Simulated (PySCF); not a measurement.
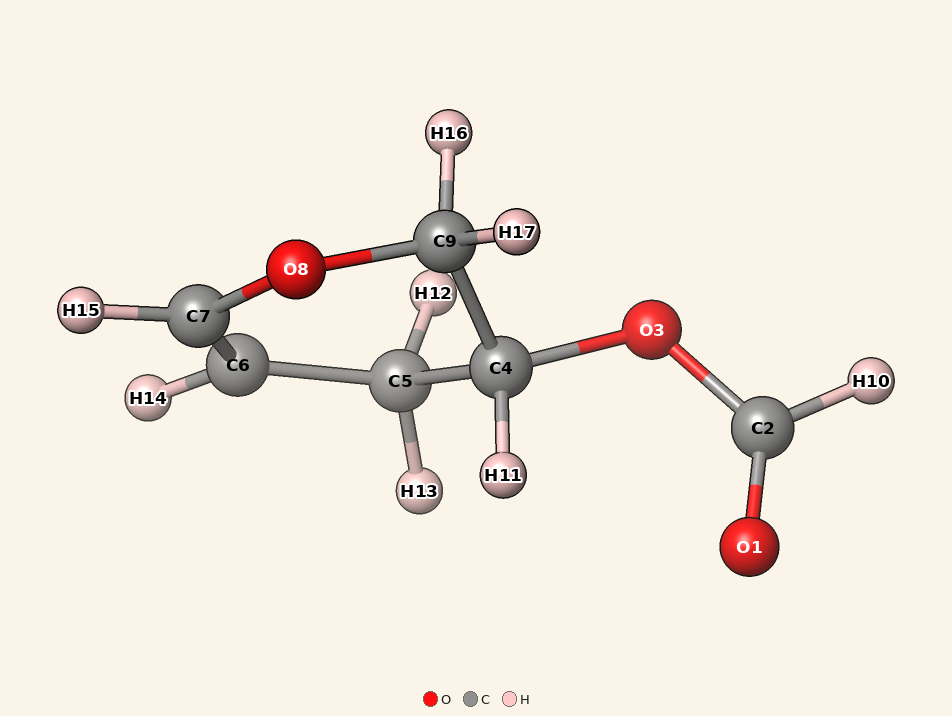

Distant atoms are faded towards the background colour. The geometry was computed by an optimisation with PBE0-D3(BJ)/def2-SVP. No frequency run is at hand to confirm it as a minimum.

Question: What is the conformation of the ring C4–C5–C6–C7–O8–C9?

Answer: It is a half-chair (Cremer–Pople θ = 52°, folded into 0 to 90°). The Cremer–Pople amplitude Q is 0.47 Å.

Question: Give the torsion angles round the ring, beginning with the bond from its second to its third atom.

Answer: 12°, 3°, 14°, −45°, 60°, −42°.

Cost: the PBE0-D3(BJ)/def2-SVP geometry optimisation behind this (17 atoms in its input) took 59 s of wall time on one thread of AMD EPYC 9R45, with a peak memory of 0.8 GiB. The host was shared, so the time is rough.
